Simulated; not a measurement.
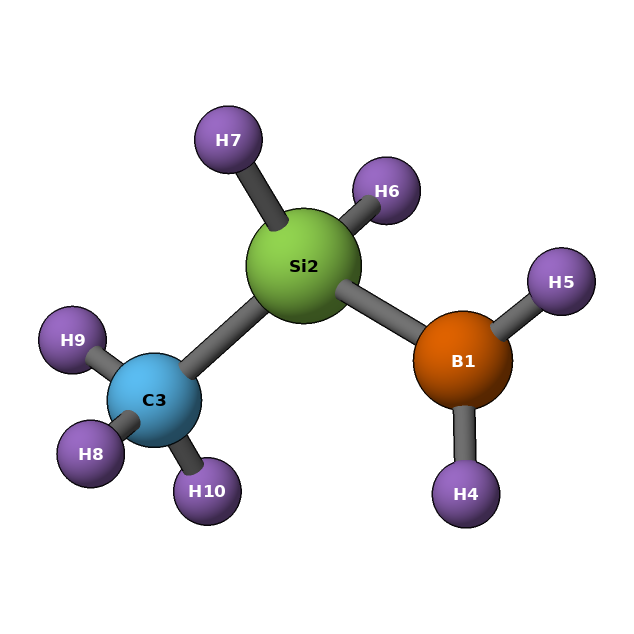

The questions are on Mulliken charges. Computed geometry: PBE0-D4/def2-TZVP optimisation. No frequency run is at hand to confirm it as a minimum. Properties computed with RKS PBE0-D4/def2-TZVP.

List the Mulliken charges.

| atom | value (e) |
| --- | --- |
| B1 | −0.05 |
| Si2 | 0.11 |
| C3 | −0.50 |
| H4 | 0.04 |
| H5 | 0.03 |
| H6 | −0.03 |
| H7 | −0.03 |
| H8 | 0.14 |
| H9 | 0.14 |
| H10 | 0.14 |

Mulliken values depend strongly on the basis set and can even reverse the polarity of a bond.

The PBE0-D4/def2-TZVP relaxation behind this (10 atoms in its input) took 18 s of wall time on 2 threads of Arm Neoverse V2. The host was shared with other jobs. The program was a development build.
